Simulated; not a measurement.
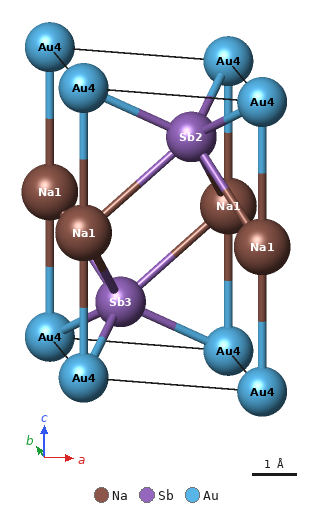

This is the input geometry for a relaxation of crystalline NaSb2Au (a generated structure, set up in P-3m1). Style: ball-and-stick. Shown: the cell of the calculation, slightly off an axis.

Computed with an electronic-structure code, DFT PBE, scalar-relativistic, plane waves, PAW.

Input
```yaml
crystal:
  lattice:
    - [4.3573042909, -2.89e-08, 0.0]
    - [-2.1786521204, 3.7735362223, 0.0]
    - [0.0, 0.0, 6.8184654]
  atoms:
    - { symbol: Na, position: [0.0, 0.0, 0.5] }
    - { symbol: Sb, position: [0.6666666667, 0.3333333333, 0.816317] }
    - { symbol: Sb, position: [0.3333333333, 0.6666666667, 0.183683] }
    - { symbol: Au, position: [0.0, 0.0, 0.0] }
basis:
  ecutwfc: 420
kpoints:
  mp_grid: { grid: [12, 12, 8] }
hamiltonian:
  xc: pbe
scf:
  occupations: { method: fermi_dirac, width: 0.15 }
output:
  forces: true
  stress: true
  eigenvalues: true
relax:
  adjacent_minimum: "off"
  f_tol: 0.001
  max_steps: 60
  cell: { stress_tol: 0.01 }
```

Run as
```bash
dft run input.yaml --threads 1 --pin off --max-ram 3072MiB --backend cpu --events-out ev --progress --plain --runs-dir out
```

Question: Predict the outcome.

Answer: No atom moves by more than 0.005 Å relative to the cell. Cell: a = b 4.357 → 4.353 Å (−0.1 %), c 6.818 → 6.859 Å (+0.6 %). Volume +0.4 %. Near-neighbour distances that change, for instance: Na1–Au4 3.409 → 3.430 Å, Na1–Sb2 3.314 → 3.321 Å. The space group stays P-3m1 (No. 164). After 5 accepted moves (6 points after the start) the energy has fallen by 0.1 meV per atom. The largest force component goes from 0.017 to under 0.0001 eV/Å. The pressure goes from 0.12 to 0.00 GPa. The SCF was repeated once at an unchanged geometry on a basis and grid sized afresh for the cell, which shifted the energy by less than 0.05 meV per atom at most. Cost: 86 s on 1 thread of Intel(R) Xeon(R) 6975P-C (Granite Rapids), on a shared host, peak memory 0.69 GiB.

The structure at the end:

```xyz
4
Lattice="4.3528 0.0000 0.0000 -2.1764 3.7697 0.0000 0.0000 0.0000 6.8594" Properties=species:S:1:pos:R:3 pbc="T T T"
Na    0.0000    0.0000    3.4297
Sb    2.1764    1.2566    5.6008
Sb    0.0000    2.5131    1.2586
Au    0.0000    0.0000    0.0000
```
